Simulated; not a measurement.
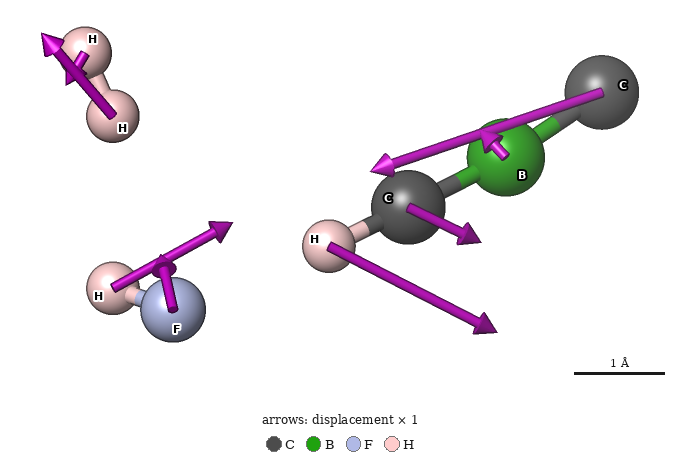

This is a relaxation of C2H4BF. The starting structure is drawn; purple arrows show the displacements, at their true length. The two geometries are superimposed by the best rigid fit.

A ball-and-stick model, seen at a tilt.



All numbers below come from an electronic-structure code, RKS PBE0-D4/def2-TZVP.

Input
```yaml
crystal:
  periodic: [false, false, false]
  atoms:
    - {symbol: C, position_ang: [1.585729, -3.695953, -0.611416]}
    - {symbol: C, position_ang: [-0.001923, -1.467630, 0.038223]}
    - {symbol: B, position_ang: [0.717364, -2.592771, -0.238486]}
    - {symbol: F, position_ang: [-1.566834, 1.217926, 0.518662]}
    - {symbol: H, position_ang: [1.027156, 2.838435, 0.059314]}
    - {symbol: H, position_ang: [-1.588315, 1.622822, -0.325925]}
    - {symbol: H, position_ang: [0.426705, 2.431188, 0.314323]}
    - {symbol: H, position_ang: [-0.570287, -0.553943, 0.245201]}
basis:
  gaussian: {orbitals: def2-TZVP}
hamiltonian: {xc: pbe0, dispersion: d4}
relax: {f_tol: 0.005, max_steps: 200}
```

Launched with:
```bash
dft run in.yaml --threads 2 --pin off --events-out ev --progress --plain --max-ram 4352MiB
```

Which element moves most?

Answer. Carbon: up to 2.93 Å, against 2.16 Å for hydrogen.

What did the optimiser do to the structure, and how much energy did it gain?

Answer. Over 62 accepted moves (76 points after the start) the energy falls by 2.032 eV. Largest force component: 0.78 eV/Å at the start, 0.0012 eV/Å at the end. The line search rejected the trial steps at points 6, 8, 20, 23, 28, 41, 47, 56 and more of the run, counted from 0. The forces were under the threshold at step 60 (counted from 0), but the run went on from there. C1 moves most after the best rigid fit: 2.93 Å. By element the largest moves are C 2.93 Å, H 2.16 Å, F 0.84 Å, B 0.45 Å. Among the contacts that change: C1–C2 2.812 → 1.487 Å, C1–B3 1.453 → 1.406 Å, F4–H6 0.937 → 0.963 Å, H5–H7 0.769 → 0.748 Å. New bonds form: C1–C2 (2.81 → 1.49 Å). Bond angles that change, for instance: C1–B3–C2 173.7° → 64.9°, B3–C2–H8 178.9° → 171.5°. Cost: 2.2 min on 2 threads of Arm Neoverse V2, with other jobs on the host.
